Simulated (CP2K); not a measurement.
**C2H2NO2 (SMILES NC(=O)[C]=O) at PM3**

What is the vertical electron affinity of C2H2NO2 at PM3? 

The calculation is run with CP2K 2026.2.

1 further run of the same task is left out (set aside as unsound or not needed).

**1. The structure to begin with**

C2H2NO2 has 7 atoms, charge 0, and is taken as a doublet. SMILES: `NC(=O)[C]=O`. The shape is that of a GFN2-xTB optimisation. This is one conformer, not always the lowest.

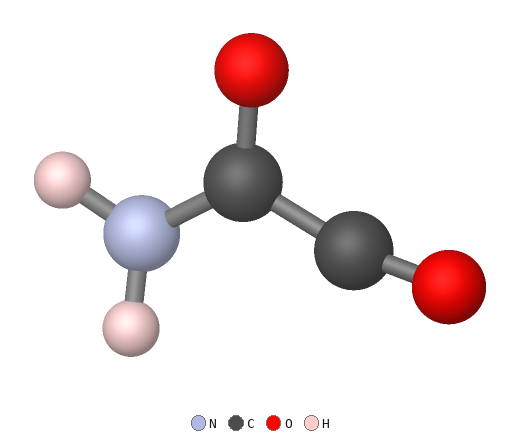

Viewed from a chosen angle; nitrogen light blue, carbon dark grey, oxygen red, hydrogen pink.

**2. Energy and forces at PM3**

File job.inp:

```
&GLOBAL
    PROJECT_NAME job
    RUN_TYPE ENERGY_FORCE
    PRINT_LEVEL MEDIUM
&END

&FORCE_EVAL
    METHOD Quickstep
    &DFT
        CHARGE 0
        MULTIPLICITY 2
        LSD T
        &QS
            METHOD PM3
            EPS_DEFAULT 1.0E-10
            &SE
                &COULOMB
                    CUTOFF [angstrom] 50
                    RC_RANGE [angstrom] 0
                &END
                &EXCHANGE
                    CUTOFF [angstrom] 50
                    RC_RANGE [angstrom] 0
                &END
            &END
        &END
        &POISSON
            PERIODIC NONE
            POISSON_SOLVER ANALYTIC
        &END
        &SCF
            SCF_GUESS ATOMIC
            EPS_SCF 1.0E-06
            MAX_SCF 150
            ADDED_MOS 4
            &DIAGONALIZATION
                ALGORITHM STANDARD
            &END
            &MIXING
                METHOD DIRECT_P_MIXING
                ALPHA 0.4
            &END
        &END
        &PRINT
            &MOMENTS
                PERIODIC F
                REFERENCE COM
                MAX_MOMENT 1
            &END
            &MO ON
                ENERGIES T
                OCCUPATION_NUMBERS T
                NDIGITS 6
                &EACH
                    QS_SCF 0
                &END
                ADD_LAST NUMERIC
            &END
            &HIRSHFELD OFF
            &END
        &END
    &END
    &SUBSYS
        &CELL
            ABC [angstrom] 14.3 14.5 15.5
            PERIODIC NONE
        &END
        &COORD
            SCALED T
            N    0.50018252   0.55486966   0.55868871
            C    0.51427203   0.47597379   0.51177387
            O    0.57980769   0.42092828   0.52225323
            C    0.45979301   0.45501655   0.44061387
            O    0.42019231   0.41383379   0.38708806
            H    0.53853916   0.56041724   0.61291194
            H    0.43750350   0.58616621   0.55776355
        &END
    &END
    &PRINT
        &FORCES ON
        &END
    &END
&END
```

Launch:

```bash
$ OMP_NUM_THREADS=1 cp2k.psmp -i job.inp -o job.out
```

Log:

```text
CP2K| version string:                                       CP2K version 2026.2
[...]
 GLOBAL| Method name                                                        CP2K
[...]
 GLOBAL| Run type                                                   ENERGY_FORCE
[...]
                             - Atoms:                                          7
[...]
                             - Spherical basis functions:                     22
[...]
 Number of electrons:                                                         14
[...]
     1 P_Mix/Diag. 0.40E+00    0.0     0.36547092       -30.5986407025 -3.06E+01
[...]
    39 DIIS/Diag.  0.14E-06    0.0     0.00000036       -37.3307284067  4.36E-12
  *** SCF run converged in    39 steps ***
  Core-core repulsion energy [eV]:                           1865.52269508742370
  Core Hamiltonian energy [eV]:                             -1635.19730222479825
  Two-electron integral energy [eV]:                        -2492.29234636460569
  Electronic energy [eV]:                                   -2881.34347540710087
  Total energy [eV]:                                        -1015.82078031967728
  Atomic reference energy [eV]:                              1014.30994798316601
  Heat of formation [kcal/mol]:                               -34.84062412251575
[...]
 SE_DIPOLE| Moment [Debye]          2.20168336      -2.55680111      -1.87028203
 SE_DIPOLE| Derivative [a.u.]       0.00000000       0.00000000       0.00000000
 ENERGY| Total FORCE_EVAL ( QS ) energy [hartree]            -37.330728406705227
 FORCES| Atomic forces [hartree/bohr]
 FORCES|   Atom     x               y               z               |f|
 FORCES|      1  4.57525033E-03  3.07831494E-02  2.42977342E-02   3.94830988E-02
 FORCES|      2  2.40947517E-02 -4.09567312E-02  2.33435478E-02   5.29427248E-02
 FORCES|      3  1.12368389E-02  1.30654499E-02  1.64460044E-02   2.38210745E-02
 FORCES|      4 -3.40319640E-02  8.58149634E-03 -6.80169422E-02   7.65383635E-02
 FORCES|      5 -5.60936001E-03 -4.20018005E-03  1.02205451E-02   1.23921739E-02
 FORCES|      6 -1.00215423E-02  1.37506957E-03 -8.22785911E-03   1.30391638E-02
 FORCES|      7  9.75602535E-03 -8.64825401E-03  1.93696991E-03   1.31804469E-02
 FORCES| Sum     2.22044605E-16 -1.66533454E-16  8.32667268E-17
 FORCES| Total atomic force                                       2.89776717E-16
[...]
```

Wall time 0.5 s (1 thread of Arm Neoverse N1, shared host); peak memory 0.14 GiB.

**3. The singlet anion**

File molecule.inp:

```
&GLOBAL
    PROJECT_NAME molecule
    RUN_TYPE ENERGY_FORCE
    PRINT_LEVEL MEDIUM
&END GLOBAL

&FORCE_EVAL
    METHOD QS
    &DFT
        CHARGE -1
        MULTIPLICITY 1
        &QS
            METHOD PM3
            EPS_DEFAULT 1.0E-10
            &SE
                &COULOMB
                    CUTOFF [angstrom] 50
                    RC_RANGE [angstrom] 0
                &END COULOMB
                &EXCHANGE
                    CUTOFF [angstrom] 50
                    RC_RANGE [angstrom] 0
                &END EXCHANGE
            &END SE
        &END QS
        &POISSON
            PERIODIC NONE
            POISSON_SOLVER ANALYTIC
        &END POISSON
        &SCF
            SCF_GUESS ATOMIC
            EPS_SCF 1.0E-06
            MAX_SCF 80
            ADDED_MOS 8
            &DIAGONALIZATION
                ALGORITHM STANDARD
            &END DIAGONALIZATION
            &MIXING
                METHOD DIRECT_P_MIXING
                ALPHA 0.4
            &END MIXING
        &END SCF
        ! extra output
        &PRINT
            &MOMENTS
                PERIODIC F
                REFERENCE COM
                MAX_MOMENT 1
            &END MOMENTS
            &MO ON
                ENERGIES T
                OCCUPATION_NUMBERS T
                NDIGITS 6
                &EACH
                    QS_SCF 0
                &END EACH
                ADD_LAST NUMERIC
            &END MO
            &HIRSHFELD OFF
            &END HIRSHFELD
        &END PRINT
    &END DFT
    ! atoms, cell and kinds
    &SUBSYS
        &CELL
            ABC [angstrom] 14.3 14.5 15.5
            PERIODIC NONE
        &END CELL
        &COORD
            SCALED T
            N    0.50018252   0.55486966   0.55868871
            C    0.51427203   0.47597379   0.51177387
            O    0.57980769   0.42092828   0.52225323
            C    0.45979301   0.45501655   0.44061387
            O    0.42019231   0.41383379   0.38708806
            H    0.53853916   0.56041724   0.61291194
            H    0.43750350   0.58616621   0.55776355
        &END COORD
    &END SUBSYS
    ! extra output
    &PRINT
        &FORCES ON
        &END FORCES
    &END PRINT
&END FORCE_EVAL
```

Launch:

```bash
$ OMP_NUM_THREADS=1 cp2k.psmp -i molecule.inp > molecule.out 2>&1
```

Log:

```text
CP2K| version string:                                       CP2K version 2026.2
[...]
 GLOBAL| Method name                                                        CP2K
[...]
 GLOBAL| Run type                                                   ENERGY_FORCE
[...]
                             - Atoms:                                          7
[...]
                             - Spherical basis functions:                     22
[...]
 Number of electrons:                                                         28
[...]
     1 P_Mix/Diag. 0.40E+00    0.0     0.78611554       -30.8716778529 -3.09E+01
[...]
    25 DIIS/Diag.  0.16E-06    0.0     0.00000073       -37.3448621491 -1.30E-11
  *** SCF run converged in    25 steps ***
  Core-core repulsion energy [eV]:                           1865.52269508742370
  Core Hamiltonian energy [eV]:                             -1683.34824946134222
  Two-electron integral energy [eV]:                        -2396.75964927340056
  Electronic energy [eV]:                                   -2881.72807409804227
  Total energy [eV]:                                        -1016.20537901061891
  Atomic reference energy [eV]:                              1014.30994798316601
  Heat of formation [kcal/mol]:                               -43.70968133375286
[...]
 SE_DIPOLE| Moment [Debye]          2.10759365      -2.81895428      -2.30531949
 SE_DIPOLE| Derivative [a.u.]       0.00000000       0.00000000       0.00000000
 ENERGY| Total FORCE_EVAL ( QS ) energy [hartree]            -37.344862149148760
 FORCES| Atomic forces [hartree/bohr]
 FORCES|   Atom     x               y               z               |f|
 FORCES|      1  1.14444807E-02  6.97425469E-02  3.06654324E-02   7.70413378E-02
 FORCES|      2 -7.31119540E-02 -5.48208805E-02 -5.94170384E-02   1.09000327E-01
 FORCES|      3  6.65536878E-02 -2.52723941E-02  2.94493010E-02   7.70412136E-02
 FORCES|      4  5.49233456E-02  6.95270294E-02  4.52384100E-02   9.94841468E-02
 FORCES|      5 -5.18859218E-02 -4.53815036E-02 -4.82092244E-02   8.41175313E-02
 FORCES|      6 -1.40177637E-02 -1.17005915E-03 -5.08074150E-03   1.49559578E-02
 FORCES|      7  6.09412545E-03 -1.26247389E-02  7.35386089E-03   1.58304033E-02
 FORCES| Sum    -6.10622664E-16 -1.38777878E-15 -4.44089210E-16
 FORCES| Total atomic force                                       1.57987506E-15
[...]
```

Wall time 0.42 s (1 thread of Arm Neoverse N1, shared host); peak memory 0.14 GiB.

**4. What came out**

Level: PM3.

```
                                                  quantity           value
                             doublet C2H2NO2: total energy    -37.33073 Eh
                            doublet C2H2NO2: dipole moment          3.86 D
       doublet C2H2NO2: HOMO energy (highest over α and β)        -8.65 eV
        doublet C2H2NO2: LUMO energy (lowest over α and β)        -0.30 eV
doublet C2H2NO2: heat of formation at this unrelaxed shape  -34.8 kcal/mol
                 doublet C2H2NO2: largest force on an atom      3.936 eV/Å
                               singlet anion: total energy    -37.34486 Eh
                                singlet anion: HOMO energy        -0.77 eV
                                singlet anion: LUMO energy         6.85 eV
                              singlet anion: HOMO–LUMO gap         7.63 eV
  singlet anion: heat of formation at this unrelaxed shape  -43.7 kcal/mol
                   singlet anion: largest force on an atom      5.605 eV/Å
         vertical electron affinity (to the singlet anion)        0.385 eV
```

What this shows: At fixed nuclei the extra electron is bound by 0.38 eV (8.9 kcal/mol). The largest force (doublet C2H2NO2) is 3.94 eV/Å: the shape isn't a stationary point for this species at this level. A minimal valence basis can't be trusted even for the sign of an electron affinity.
